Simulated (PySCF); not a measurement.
## Si$_{4}$N$_{3}$H$_{13}$O: geometry relaxation

- system: Si$_{4}$N$_{3}$H$_{13}$O, SMILES O[Si](N[SiH3])(N[SiH3])N[SiH3]
- method: PBE0-D3(BJ)/def2-SVP geometry optimisation, gas phase (PySCF 2.14.0)

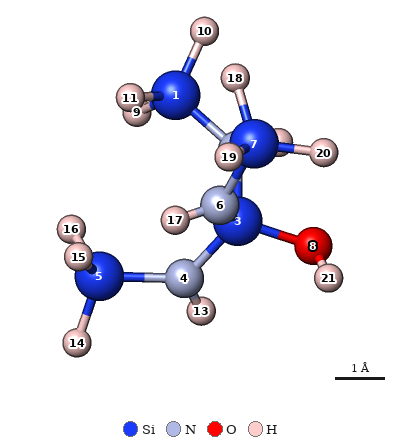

Figure 1. The input geometry (ball-and-stick view, seen at a tilt; atoms are numbered from 1 in the order of the input).

**Input**
```
{"job": {"xc": "PBE0", "basis": "def2-SVP", "d3": "d3bj", "grid": 2, "kind": "geom", "shake": 0.01}, "charge": 0, "multiplicity": 1}
Si     1.296854     1.762507     1.150527
N      1.315467     0.878625    -0.319493
Si     0.129033    -0.211456    -0.970825
N     -1.365131     0.511149    -1.280750
Si    -2.524130     1.144601    -0.147762
N     -0.158297    -1.542579     0.087029
Si     1.060089    -2.511632     0.864208
O      0.855287    -0.681108    -2.364068
H      0.710325     3.137418     0.958827
H      2.664967     1.911101     1.605609
H      0.446265     1.052065     2.118160
H      2.089021     1.081721    -0.936674
H     -1.493186     0.918018    -2.208838
H     -3.758436     1.397688    -0.905085
H     -2.749778     0.118988     0.889741
H     -2.069134     2.406007     0.511465
H     -1.043527    -1.494933     0.550635
H      1.826538    -1.776814     1.875456
H      0.296004    -3.604917     1.500902
H      1.913812    -3.009111    -0.179152
H      0.495709    -1.482011    -2.776431
```

The first line tells a small driver script what to run in PySCF; the rest is the geometry in Å.

Run on 1 CPU thread, shared host.

Command:
```bash
OMP_NUM_THREADS=1 python <driver script> task.json out
```

**Log**
```
step   0  E = -1404.15876378  max force = 0.026150
step   1  E = -1404.16789659  max force = 0.004814
step   2  E = -1404.16882253  max force = 0.002282
step   3  E = -1404.17001601  max force = 0.005191
step   4  E = -1404.17064331  max force = 0.005048
step   5  E = -1404.17125597  max force = 0.003134
step   6  E = -1404.17145069  max force = 0.001413
step   7  E = -1404.17165940  max force = 0.002295
step   8  E = -1404.17189210  max force = 0.003287
step   9  E = -1404.17206066  max force = 0.002332
step  10  E = -1404.17223657  max force = 0.001265
step  11  E = -1404.17235491  max force = 0.001394
step  12  E = -1404.17251523  max force = 0.002040
step  13  E = -1404.17272985  max force = 0.003133
step  14  E = -1404.17294394  max force = 0.003291
step  15  E = -1404.17319899  max force = 0.002205
step  16  E = -1404.17327631  max force = 0.001567
step  17  E = -1404.17335463  max force = 0.001358
step  18  E = -1404.17340575  max force = 0.000977
step  19  E = -1404.17345653  max force = 0.000811
step  20  E = -1404.17349186  max force = 0.000986
step  21  E = -1404.17353641  max force = 0.000570
step  22  E = -1404.17357694  max force = 0.000670
step  23  E = -1404.17361753  max force = 0.000778
step  24  E = -1404.17366777  max force = 0.000897
step  25  E = -1404.17373187  max force = 0.000697
step  26  E = -1404.17376985  max force = 0.000445
step  27  E = -1404.17378190  max force = 0.000527
step  28  E = -1404.17378616  max force = 0.000299
optimisation converged
```

**Trajectory as extended XYZ (Å, eV, eV/Å), 11 of the 29 frames kept, from step=0 to step=28**
```
21
Properties=species:S:1:pos:R:3:forces:R:3 step=0 energy=-38209.10616
Si    1.2969    1.7625    1.1505   -0.6414   0.5948  -0.4749
N     1.3155    0.8786   -0.3195   -0.1469  -0.5474  -0.2211
Si    0.1290   -0.2115   -0.9708    1.1505  -0.1754   0.5274
N    -1.3651    0.5111   -1.2808   -1.3447   0.6585  -0.3599
Si   -2.5241    1.1446   -0.1478    0.3899   0.0312  -0.1717
N    -0.1583   -1.5426    0.0870    0.4359   0.3971  -0.2460
Si    1.0601   -2.5116    0.8642   -1.1452   0.3623   0.1693
O     0.8553   -0.6811   -2.3641    0.0795  -0.6237  -0.9008
H     0.7103    3.1374    0.9588    0.0825  -0.0338   0.1801
H     2.6650    1.9111    1.6056    0.7953   0.1120   0.4667
H     0.4463    1.0521    2.1182   -0.2132  -0.2389   0.3376
H     2.0890    1.0817   -0.9367    0.1778   0.0109  -0.2480
H    -1.4932    0.9180   -2.2088    0.2399  -0.1476   0.1258
H    -3.7584    1.3977   -0.9051   -0.4311   0.1317  -0.1074
H    -2.7498    0.1190    0.8897   -0.0969  -0.1849   0.3237
H    -2.0691    2.4060    0.5115   -0.0745   0.0427   0.0855
H    -1.0435   -1.4949    0.5506   -0.7348  -0.1849   0.3179
H     1.8265   -1.7768    1.8755    0.4118   0.1767   0.4177
H     0.2960   -3.6049    1.5009    0.0557  -0.3413   0.2435
H     1.9138   -3.0091   -0.1792    0.8393  -0.4287  -0.6703
H     0.4957   -1.4820   -2.7764    0.1705   0.3886   0.2050
21
Properties=species:S:1:pos:R:3:forces:R:3 step=3 energy=-38209.41234
Si    1.4992    1.6463    1.0207    0.0041   0.1284  -0.2213
N     1.4240    0.7059   -0.4435   -0.0292  -0.0710   0.1037
Si    0.0949   -0.2285   -1.0333   -0.2669   0.0679   0.0781
N    -1.4244    0.5987   -1.2580    0.2138  -0.0273   0.0324
Si   -2.6097    1.1027   -0.0852    0.0891  -0.1232  -0.0878
N    -0.2074   -1.5128    0.0756    0.1181   0.1582   0.0558
Si    1.0344   -2.2617    1.0479   -0.0502   0.0196  -0.1277
O     0.6553   -0.7058   -2.5186   -0.0550  -0.1570  -0.2484
H     1.1647    3.0911    0.7881    0.0451  -0.0187   0.0629
H     2.8761    1.5792    1.5998   -0.0313  -0.0004   0.0446
H     0.4928    1.0879    1.9662   -0.0287  -0.0208   0.0335
H     2.1725    0.8286   -1.1195    0.0365   0.0097  -0.0058
H    -1.4713    1.0867   -2.1504   -0.0061   0.0118   0.0236
H    -3.8726    1.4414   -0.8037   -0.0387   0.0264  -0.0002
H    -2.8516   -0.0393    0.8440   -0.0379  -0.0112   0.0676
H    -2.2051    2.2840    0.7384    0.0007   0.0374   0.0228
H    -1.1701   -1.7451    0.2889   -0.0882  -0.0762  -0.0403
H     1.4540   -1.4257    2.2134    0.0591  -0.0098   0.0376
H     0.4671   -3.5412    1.5646    0.0354  -0.0633   0.0470
H     2.2359   -2.5393    0.1996   -0.0461  -0.0008   0.0820
H     0.1890   -1.4564   -2.9040    0.0765   0.1202   0.0401
21
Properties=species:S:1:pos:R:3:forces:R:3 step=6 energy=-38209.45138
Si    1.5379    1.7097    0.8978   -0.0247  -0.0183   0.0174
N     1.4767    0.6346   -0.4687    0.0094   0.0221  -0.0238
Si    0.1029   -0.2324   -1.0593   -0.0419   0.0039  -0.0481
N    -1.3835    0.6505   -1.1884    0.0670   0.0532   0.0085
Si   -2.6080    0.9872    0.0029   -0.0378  -0.0129   0.0176
N    -0.1975   -1.5334    0.0292   -0.0139  -0.0265   0.0104
Si    0.9916   -2.2038    1.1175   -0.0040   0.0060   0.0284
O     0.5915   -0.6509   -2.5961    0.0123   0.0053   0.0726
H     1.5224    3.1581    0.5171   -0.0014   0.0034  -0.0172
H     2.7713    1.4752    1.7098    0.0053   0.0015   0.0005
H     0.3285    1.4254    1.7255    0.0153   0.0003   0.0037
H     2.2695    0.6365   -1.1057    0.0048  -0.0160   0.0128
H    -1.4201    1.2421   -2.0160   -0.0275   0.0076   0.0047
H    -3.8485    1.4262   -0.7072    0.0064  -0.0086  -0.0031
H    -2.8985   -0.2551    0.7811    0.0053   0.0038  -0.0085
H    -2.2431    2.0599    0.9824   -0.0003  -0.0064  -0.0074
H    -1.1404   -1.9067    0.0900    0.0274  -0.0121  -0.0180
H     1.1968   -1.3783    2.3504    0.0078   0.0096  -0.0178
H     0.5105   -3.5539    1.5463   -0.0133   0.0157  -0.0020
H     2.3110   -2.3493    0.4387    0.0143  -0.0174  -0.0148
H     0.0767   -1.3446   -3.0163   -0.0106  -0.0141  -0.0160
21
Properties=species:S:1:pos:R:3:forces:R:3 step=8 energy=-38209.46339
Si    1.5947    1.7399    0.8463   -0.0173   0.0083   0.1690
N     1.5086    0.5889   -0.4516    0.0120  -0.0019  -0.0813
Si    0.0994   -0.2141   -1.0515    0.1095  -0.0627   0.0121
N    -1.3455    0.7273   -1.1176   -0.1126   0.1244  -0.0031
Si   -2.6562    0.8900    0.0194   -0.0270  -0.0198   0.0163
N    -0.2183   -1.5261    0.0212   -0.0471  -0.0042  -0.0779
Si    0.9764   -2.1634    1.1203    0.0610   0.0099   0.1048
O     0.5714   -0.6183   -2.5966    0.0062   0.0208   0.0661
H     1.7438    3.1526    0.3726   -0.0262   0.0095  -0.0222
H     2.7475    1.4593    1.7579    0.0217  -0.0097  -0.0431
H     0.3288    1.6172    1.6292    0.0028   0.0245  -0.0316
H     2.3254    0.4980   -1.0506   -0.0062  -0.0162  -0.0010
H    -1.3744    1.4018   -1.8788    0.0278  -0.0132  -0.0291
H    -3.8498    1.4025   -0.7223    0.0134  -0.0048   0.0042
H    -2.9855   -0.4422    0.6114    0.0045   0.0062  -0.0151
H    -2.3845    1.8336    1.1489    0.0167  -0.0100  -0.0004
H    -1.1444   -1.9419    0.0446    0.0324  -0.0230  -0.0038
H     1.2539   -1.2539    2.2780   -0.0135  -0.0122  -0.0204
H     0.4483   -3.4547    1.6609   -0.0216   0.0178  -0.0080
H     2.2771   -2.4287    0.4379    0.0014  -0.0164  -0.0262
H     0.0312   -1.2708   -3.0485   -0.0380  -0.0273  -0.0094
21
Properties=species:S:1:pos:R:3:forces:R:3 step=11 energy=-38209.47599
Si    1.6449    1.7638    0.8072    0.0129   0.0015  -0.0717
N     1.5342    0.5826   -0.4690   -0.0269  -0.0058   0.0117
Si    0.1065   -0.1913   -1.0570   -0.0031   0.0632   0.0304
N    -1.3069    0.8077   -1.0525    0.0103  -0.0542  -0.0100
Si   -2.6720    0.7769    0.0296    0.0384   0.0145  -0.0068
N    -0.2134   -1.5257   -0.0120    0.0149   0.0213   0.0433
Si    0.9426   -2.1101    1.1617   -0.0287  -0.0102  -0.0470
O     0.5306   -0.5906   -2.6139   -0.0093  -0.0211  -0.0526
H     1.7935    3.1601    0.2824   -0.0019  -0.0010   0.0177
H     2.8234    1.4860    1.6841   -0.0014   0.0080   0.0054
H     0.3880    1.6885    1.6050   -0.0011  -0.0125   0.0161
H     2.3524    0.4478   -1.0576    0.0149  -0.0057   0.0208
H    -1.3078    1.5583   -1.7389   -0.0127  -0.0138  -0.0024
H    -3.8150    1.4575   -0.6514   -0.0025   0.0169   0.0048
H    -3.0624   -0.6341    0.3273   -0.0204  -0.0077  -0.0014
H    -2.4288    1.4665    1.3348   -0.0019  -0.0132   0.0116
H    -1.1061   -2.0070   -0.0457   -0.0127  -0.0060  -0.0149
H     1.2333   -1.1142    2.2374    0.0102   0.0077   0.0094
H     0.3271   -3.3181    1.7926    0.0110  -0.0077   0.0099
H     2.2408   -2.5067    0.5351   -0.0051   0.0083   0.0149
H    -0.0570   -1.2011   -3.0681    0.0152   0.0175   0.0108
21
Properties=species:S:1:pos:R:3:forces:R:3 step=14 energy=-38209.49202
Si    1.6329    1.8232    0.7257   -0.0312   0.0059  -0.0429
N     1.5548    0.6039   -0.5188    0.0326   0.0105   0.0487
Si    0.1329   -0.1792   -1.0943   -0.0782   0.0582  -0.1280
N    -1.2716    0.8304   -1.0250    0.1692  -0.0587  -0.0129
Si   -2.6005    0.6375    0.0819   -0.0643   0.0063   0.0688
N    -0.2057   -1.5192   -0.0573   -0.0324  -0.0337   0.0643
Si    0.8627   -2.0589    1.2170    0.0050   0.0037   0.0022
O     0.5157   -0.5885   -2.6615    0.0108   0.0319   0.0829
H     1.5691    3.2235    0.1952    0.0112  -0.0046  -0.0229
H     2.9183    1.6859    1.4748   -0.0048   0.0015   0.0234
H     0.4703    1.6296    1.6388    0.0221  -0.0054   0.0208
H     2.3923    0.4511   -1.0745   -0.0014  -0.0296   0.0136
H    -1.2682    1.6535   -1.6201   -0.0894  -0.0002  -0.0150
H    -3.6077    1.6953   -0.2353    0.0079   0.0024  -0.0065
H    -3.2609   -0.6985   -0.0770    0.0065   0.0106  -0.0090
H    -2.2087    0.7669    1.5193    0.0095   0.0006  -0.0152
H    -1.0545   -2.0631   -0.1845    0.0171   0.0135  -0.0133
H     1.1146   -1.0007    2.2417   -0.0064   0.0000  -0.0082
H     0.1873   -3.2131    1.8864   -0.0025  -0.0013  -0.0162
H     2.1882   -2.5194    0.7042    0.0178  -0.0043  -0.0082
H    -0.1132   -1.1634   -3.1056    0.0008  -0.0072  -0.0265
21
Properties=species:S:1:pos:R:3:forces:R:3 step=17 energy=-38209.50319
Si    1.6114    1.8696    0.6869    0.0076   0.0158   0.0261
N     1.5373    0.5698   -0.4703    0.0034  -0.0170   0.0109
Si    0.1216   -0.1914   -1.0955    0.0184  -0.0335   0.0012
N    -1.2879    0.7999   -1.0306   -0.0324   0.0698   0.0421
Si   -2.5735    0.6353    0.1399    0.0132  -0.0152  -0.0132
N    -0.2266   -1.5427   -0.0721    0.0036   0.0173  -0.0501
Si    0.8510   -2.0664    1.1999    0.0140   0.0105   0.0189
O     0.5453   -0.5781   -2.6550   -0.0138   0.0052  -0.0089
H     1.6337    3.2248    0.0474   -0.0117   0.0041   0.0068
H     2.8533    1.7418    1.5093    0.0071  -0.0040  -0.0179
H     0.4173    1.7865    1.5759   -0.0054   0.0051  -0.0120
H     2.3965    0.3463   -0.9661    0.0013  -0.0053   0.0057
H    -1.3449    1.6040   -1.6488    0.0106  -0.0258  -0.0306
H    -3.5440    1.7416   -0.1228    0.0006  -0.0005   0.0007
H    -3.2993   -0.6661   -0.0075   -0.0036  -0.0019   0.0017
H    -2.1023    0.7310    1.5539    0.0040  -0.0015   0.0009
H    -1.0423   -2.1215   -0.2466   -0.0011  -0.0134   0.0123
H     1.0062   -1.0380    2.2732   -0.0023  -0.0061   0.0008
H     0.2424   -3.2943    1.7983   -0.0018  -0.0005   0.0029
H     2.2172   -2.4140    0.7002   -0.0085  -0.0044  -0.0016
H    -0.0647   -1.1415   -3.1386   -0.0031   0.0012   0.0034
21
Properties=species:S:1:pos:R:3:forces:R:3 step=20 energy=-38209.50693
Si    1.6079    1.8946    0.6564   -0.0067  -0.0059  -0.0507
N     1.5462    0.5525   -0.4560   -0.0216  -0.0005  -0.0003
Si    0.1296   -0.1886   -1.1043   -0.0102   0.0145   0.0198
N    -1.2681    0.8186   -1.0017    0.0235  -0.0181   0.0147
Si   -2.5375    0.6046    0.1781   -0.0081   0.0146  -0.0184
N    -0.2194   -1.5609   -0.1106    0.0299  -0.0263   0.0227
Si    0.8154   -2.0607    1.2088   -0.0265  -0.0029  -0.0221
O     0.5293   -0.5446   -2.6760    0.0017   0.0007  -0.0303
H     1.5702    3.2311   -0.0214    0.0029  -0.0031   0.0009
H     2.8824    1.8170    1.4324   -0.0020   0.0066   0.0088
H     0.4392    1.8156    1.5779    0.0078  -0.0093   0.0199
H     2.4163    0.2989   -0.9168    0.0101  -0.0010   0.0127
H    -1.3520    1.6056   -1.6381   -0.0035   0.0009   0.0077
H    -3.4799    1.7536    0.0149   -0.0041  -0.0001   0.0041
H    -3.3112   -0.6597   -0.0393    0.0030  -0.0016   0.0040
H    -2.0254    0.5875    1.5801   -0.0020   0.0033   0.0040
H    -1.0011   -2.1735   -0.3216   -0.0111   0.0154  -0.0099
H     0.9272   -1.0167    2.2708    0.0041   0.0064   0.0017
H     0.1824   -3.2790    1.8025    0.0041  -0.0012   0.0018
H     2.1969   -2.4223    0.7649    0.0032   0.0069   0.0042
H    -0.1007   -1.0767   -3.1697    0.0055   0.0006   0.0047
21
Properties=species:S:1:pos:R:3:forces:R:3 step=22 energy=-38209.50924
Si    1.5969    1.9176    0.6178   -0.0114   0.0079   0.0006
N     1.5564    0.5291   -0.4370    0.0059   0.0086  -0.0077
Si    0.1409   -0.1975   -1.1007   -0.0039  -0.0025  -0.0191
N    -1.2414    0.8268   -0.9618   -0.0022  -0.0096  -0.0345
Si   -2.5136    0.6110    0.2137   -0.0097   0.0005   0.0175
N    -0.2085   -1.5931   -0.1409    0.0094  -0.0105  -0.0004
Si    0.7876   -2.0873    1.2087    0.0004  -0.0027   0.0116
O     0.5199   -0.5158   -2.6868   -0.0063   0.0060   0.0152
H     1.4526    3.2245   -0.1014   -0.0048  -0.0040  -0.0068
H     2.9151    1.9326    1.3214    0.0016   0.0000  -0.0009
H     0.4922    1.8196    1.6146    0.0075  -0.0035   0.0072
H     2.4377    0.2589   -0.8658    0.0029  -0.0133   0.0090
H    -1.3413    1.5956   -1.6179    0.0055   0.0218   0.0233
H    -3.4249    1.7907    0.0981    0.0036  -0.0024  -0.0058
H    -3.3276   -0.6226   -0.0342    0.0067  -0.0009  -0.0015
H    -1.9875    0.5332    1.6085   -0.0014   0.0022  -0.0010
H    -0.9781   -2.2096   -0.3831   -0.0052   0.0116   0.0043
H     0.8716   -1.0360    2.2662   -0.0040  -0.0022  -0.0010
H     0.1395   -3.3026    1.7925    0.0006   0.0001  -0.0050
H     2.1814   -2.4517    0.8073    0.0032   0.0041  -0.0021
H    -0.1212   -1.0268   -3.1879    0.0014  -0.0112  -0.0028
21
Properties=species:S:1:pos:R:3:forces:R:3 step=25 energy=-38209.51346
Si    1.5778    1.9423    0.5612    0.0151  -0.0020   0.0342
N     1.5725    0.5013   -0.4231    0.0068   0.0084  -0.0185
Si    0.1552   -0.2117   -1.0949    0.0187   0.0082  -0.0223
N    -1.1971    0.8477   -0.9151   -0.0359  -0.0071  -0.0094
Si   -2.4821    0.6288    0.2474    0.0258  -0.0165  -0.0004
N    -0.2072   -1.6218   -0.1622   -0.0318   0.0242  -0.0350
Si    0.7483   -2.1237    1.2127    0.0200   0.0073   0.0134
O     0.5107   -0.5121   -2.6896   -0.0119   0.0049   0.0202
H     1.2406    3.1874   -0.2001   -0.0096   0.0058   0.0061
H     2.9543    2.1063    1.1202    0.0025  -0.0042  -0.0185
H     0.6067    1.8084    1.6863   -0.0127   0.0089  -0.0154
H     2.4646    0.2116   -0.8137    0.0036  -0.0151   0.0139
H    -1.2790    1.6413   -1.5438    0.0171   0.0101   0.0052
H    -3.3632    1.8328    0.1600   -0.0026   0.0004  -0.0030
H    -3.3196   -0.5792   -0.0433   -0.0033  -0.0006   0.0026
H    -1.9663    0.4960    1.6418    0.0000   0.0038   0.0017
H    -0.9874   -2.2183   -0.4194    0.0057  -0.0187   0.0192
H     0.7854   -1.0858    2.2860   -0.0038  -0.0066   0.0044
H     0.0982   -3.3562    1.7556   -0.0015  -0.0020   0.0007
H     2.1594   -2.4606    0.8491   -0.0052  -0.0042  -0.0021
H    -0.1241   -1.0377   -3.1840    0.0031  -0.0050   0.0029
21
Properties=species:S:1:pos:R:3:forces:R:3 step=28 energy=-38209.51493
Si    1.5784    1.9467    0.5524   -0.0016  -0.0029  -0.0025
N     1.5696    0.5003   -0.4248   -0.0049   0.0086  -0.0151
Si    0.1530   -0.2107   -1.1003   -0.0014  -0.0044   0.0154
N    -1.1974    0.8511   -0.9227   -0.0005  -0.0049  -0.0043
Si   -2.4722    0.6249    0.2492   -0.0017   0.0043   0.0011
N    -0.2186   -1.6150   -0.1615    0.0010   0.0001   0.0118
Si    0.7393   -2.1158    1.2137   -0.0054  -0.0028  -0.0047
O     0.5113   -0.5232   -2.6905    0.0017   0.0040  -0.0094
H     1.2309    3.1876   -0.2119    0.0015  -0.0012  -0.0015
H     2.9613    2.1129    1.0933   -0.0003   0.0013   0.0027
H     0.6106    1.8231    1.6813    0.0022  -0.0009   0.0029
H     2.4648    0.1907   -0.7923    0.0011  -0.0036   0.0071
H    -1.2682    1.6599   -1.5330    0.0005   0.0000   0.0009
H    -3.3727    1.8139    0.1500    0.0002  -0.0003   0.0007
H    -3.2923   -0.5986   -0.0245    0.0015   0.0001  -0.0002
H    -1.9527    0.5189    1.6448   -0.0003   0.0003   0.0001
H    -1.0014   -2.2132   -0.4069    0.0030   0.0005  -0.0071
H     0.7637   -1.0891    2.2981    0.0022   0.0024  -0.0012
H     0.0990   -3.3588    1.7449    0.0002   0.0011   0.0010
H     2.1529   -2.4384    0.8484    0.0018  -0.0002   0.0011
H    -0.1115   -1.0704   -3.1764   -0.0008  -0.0015   0.0014
```

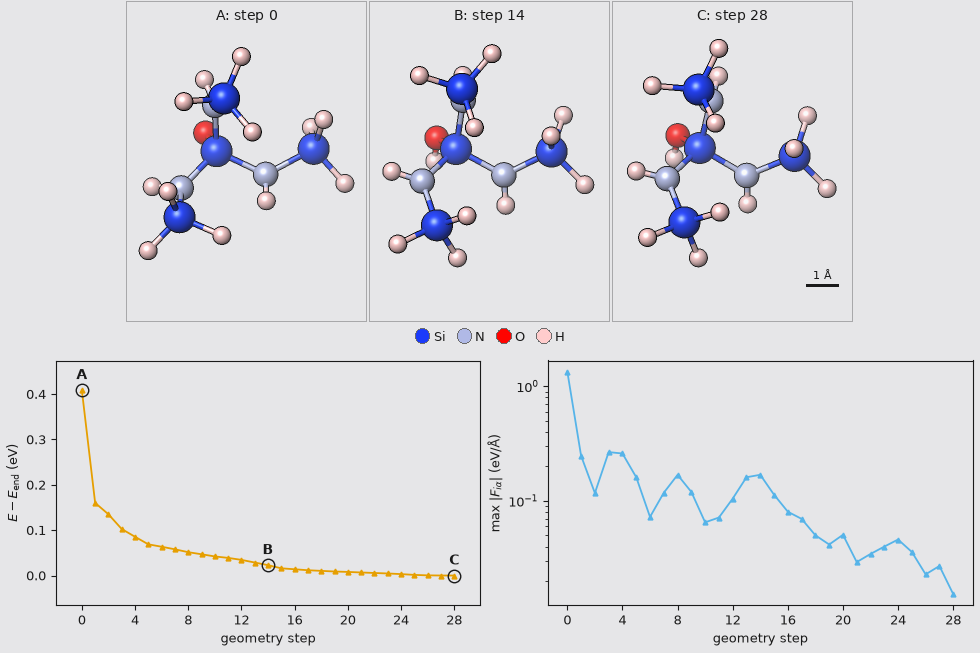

Figure 2. Frames of the relaxation (ball-and-stick view, seen at a tilt) above the curves, on which the letters mark them (steps are counted from 0).

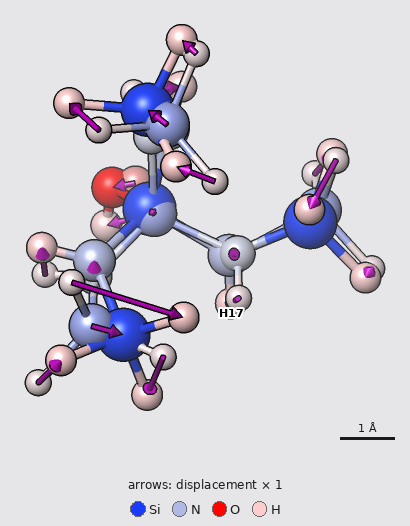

Figure 3. Start (faint) and end (solid) with the displacements as pink arrows, at true length (ball-and-stick view, seen at a tilt). The two geometries are laid on each other by the best rigid fit. H16 moves most after the best rigid fit: 2.23 Å. By element the largest moves are H 2.23 Å, Si 0.63 Å, N 0.52 Å, O 0.45 Å. Among the contacts that change: Si7–H20 1.437 → 1.495 Å, Si1–H10 1.449 → 1.494 Å, Si3–N4 1.688 → 1.727 Å, Si1–N2 1.715 → 1.746 Å. Among the angles that change: Si3–N6–H17 113.3° → 120.8°, N6–Si7–H20 106.5° → 112.8°, Si5–N4–H13 111.3° → 117.1°. After 28 geometry steps the energy has fallen by 0.409 eV. Largest force component: 1.3 eV/Å at the start, 0.015 eV/Å at the end. (Atoms are counted from 1 in the order of the input.)

**Key numbers**

| quantity | value |
| --- | --- |
| outcome | converged |
| total energy | −1404.173786 hartree |
| dipole moment | 2.08 D |
| point group | C1 |
| wall time | 8.5 min |
| peak memory | 1.2 GiB |

Hardware used: one thread of Intel Xeon 6975P-C. The machine was shared with other jobs.
